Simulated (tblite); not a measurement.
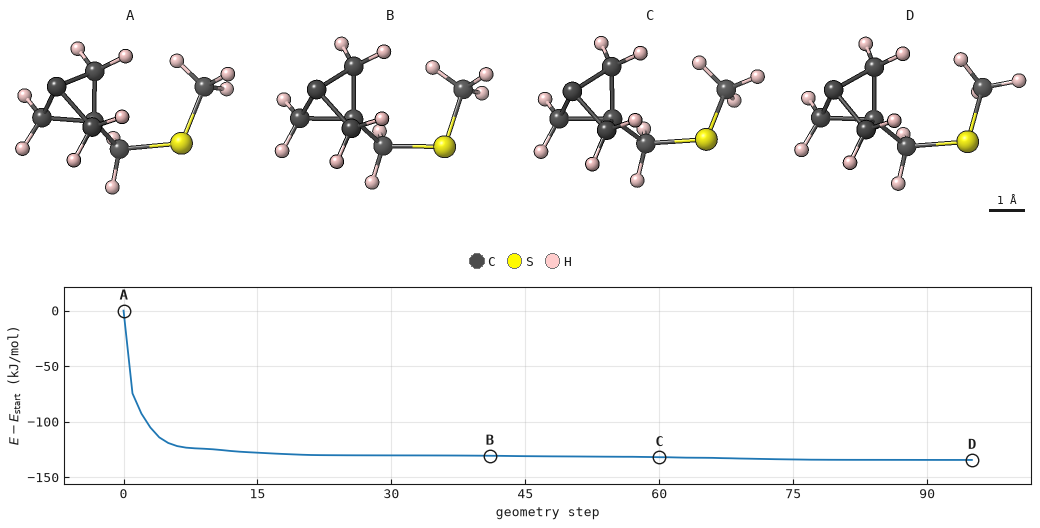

Frames of a relaxation of C$_{7}$H$_{11}$S (multiplicity 2), marked on the history of the run. The picture is a ball-and-stick view, seen at a tilt.

Computed with tblite, GFN2-xTB geometry optimisation, gas phase. 

> Describe the path.

The energy falls by 134.3 kJ/mol in 95 geometry steps. The largest move after the best rigid fit is that of an H atom, 0.88 Å. Largest moves by element: H 0.88 Å, S 0.35 Å, C 0.25 Å. Near-neighbour distances that change, for instance: C–C 1.415 → 1.514 Å, C–C 1.459 → 1.536 Å, C–C 1.486 → 1.536 Å, C–H 1.123 → 1.085 Å. Bond angles that change, for instance: C–S–C 114.2° → 99.8°, C–C–H 106.9° → 117.2°, C–C–H 108.5° → 117.4°. Among other motions, torsion angles change about C–S by about 45°. From step 0 to 41: an H atom moves most (0.28 Å), energy −130.6 kJ/mol. From step 41 to 60: an H atom moves most (0.54 Å), energy −1.31 kJ/mol. From step 60 to 95: an H atom moves most (0.52 Å), energy −2.46 kJ/mol.

```csv
step,"E − E(0), kJ/mol"
0,0.00
1,-74.45
2,-92.63
3,-105.12
4,-114.03
5,-119.06
6,-121.87
7,-123.28
8,-123.90
9,-124.27
10,-124.75
14,-127.40
19,-129.34
23,-130.07
28,-130.22
32,-130.27
37,-130.37
41,-130.57
46,-131.00
50,-131.21
55,-131.45
59,-131.72
64,-132.35
68,-132.86
73,-133.68
77,-134.12
82,-134.26
86,-134.28
91,-134.33
95,-134.35
```

The GFN2-xTB geometry optimisation behind this (19 atoms in its input) needed 0.55 s of wall time on one thread of Arm Neoverse V2, with a peak memory of 0.18 GiB. The host was shared, so the time is rough.
